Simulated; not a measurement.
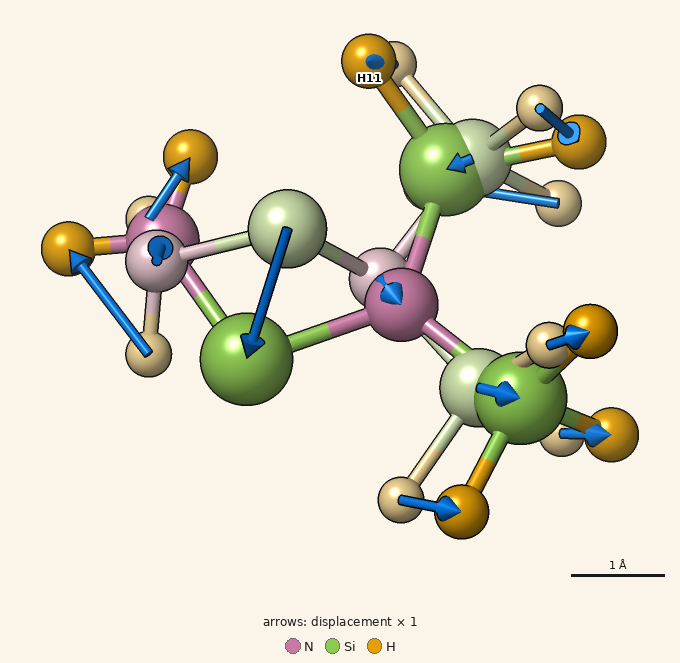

This is a relaxation of Si3N2H8 (coarse preliminary run). The starting structure is drawn faded, the final one solid; blue arrows show the displacements, at their true length. The two geometries are superimposed by the best rigid fit.

The picture is a ball-and-stick view, seen at a tilt.

The start comes from a force field.

All numbers below come from RKS PBE-D4/def2-SVP. (force threshold 0.03 eV/Å; at most 200 steps)

Question: What did the optimiser do to the structure, and how much energy did it gain?

Answer: The largest move after the best rigid fit is that of a Si atom, 1.61 Å. Largest moves by element: Si 1.61 Å, H 1.51 Å, N 0.70 Å. Some distances before and after: Si–Si 2.764 → 3.169 Å, N–Si 1.628 → 1.741 Å, N–Si 1.691 → 1.792 Å, H–Si 1.414 → 1.506 Å. Among the angles between lasting bonds that change: Si–N–H 111.7° → 130.6°, Si–N–Si 108.3° → 125.6°, Si–N–Si 106.1° → 116.9°. After 27 accepted moves (28 points after the start) the energy has fallen by 247.4 kJ/mol. The largest force component goes from 4.2 to 0.018 eV/Å. The line search rejected the trial step at point 14 of the run, counted from 0.

A run of the calculation behind this (13 atoms in its input) took 44 s of wall time on 4 threads of Arm Neoverse V1. Launch command: `dft run in.yaml --threads 4 --pin off --events-out ev --progress --plain --max-ram 10444MiB`. The host was shared with other jobs. The program was a development build.
